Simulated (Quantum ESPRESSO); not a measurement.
# Match the bands to the compounds

PtS₂, PtSe₂ and PtTe₂ in single layers of one structure, each from a PBE calculation by Quantum ESPRESSO. They differ in one element alone, S, Se and Te, which stand in one column of the periodic table. Each panel has its zero at its own valence-band top.

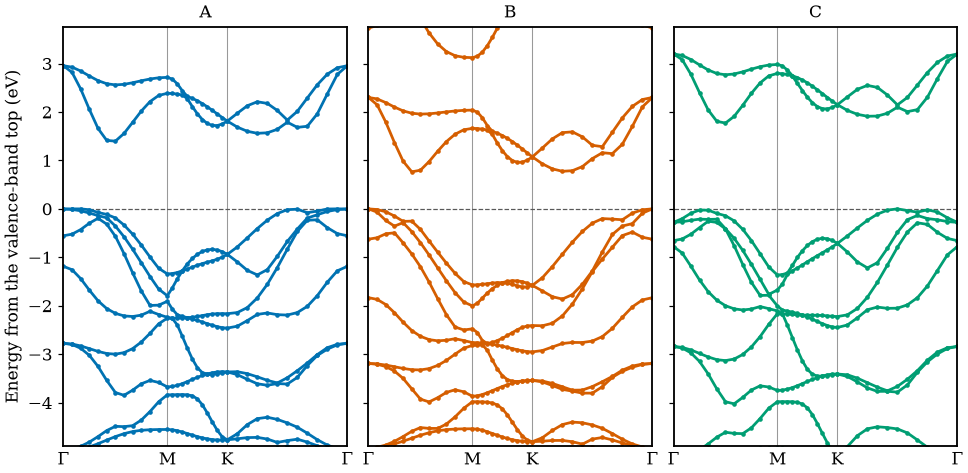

**Which panel shows which compound? The gap falls down the column in these runs.**

A is PtSe₂, B is PtTe₂ and C is PtS₂.

| compound | a (Å) | gap on the path (eV) | kind | valence top | conduction bottom |
| --- | --- | --- | --- | --- | --- |
| PtS₂ | 3.57 | 1.77 | indirect | between K and Γ (about 50 % of the way from K) | between Γ and M (about 50 % of the way from Γ) |
| PtSe₂ | 3.75 | 1.40 | indirect | between Γ and K (about 8 % of the way from Γ) | between Γ and M (about 50 % of the way from Γ) |
| PtTe₂ | 4.03 | 0.76 | indirect | Γ | between Γ and M (about 42 % of the way from Γ) |

All three gaps are indirect on this path. Spin–orbit coupling is left out, which matters most for the heaviest of them.

Measured cost of this study's runs, whether or not they are used above (Quantum ESPRESSO's pw.x, PBE, 3 atoms, cutoff 40 Ry), on shared hosts:

| run | formula | k-mesh | hardware | wall time |
| --- | --- | --- | --- | --- |
| SCF | PtS2 | 12×12×1 | 4 MPI ranks of AMD EPYC 9R14 (Zen 4) | 10 s |
| bands at fixed density | PtS2 | – | 4 MPI ranks of AMD EPYC 9R14 (Zen 4) | 12 s |
| SCF | PtSe2 | 12×12×1 | 4 MPI ranks of Arm Neoverse V1 | 16 s |
| bands at fixed density | PtSe2 | – | 4 MPI ranks of Arm Neoverse V1 | 29 s |
| SCF | Te2Pt | 12×12×1 | 4 MPI ranks of Arm Neoverse V2 | 14 s |
| bands at fixed density | Te2Pt | – | 4 MPI ranks of Arm Neoverse V2 | 16 s |

Each time is that of one step. Some steps read the files of earlier runs, which need not all be listed here.

[This study's Quantum ESPRESSO runs used version 7.5.]
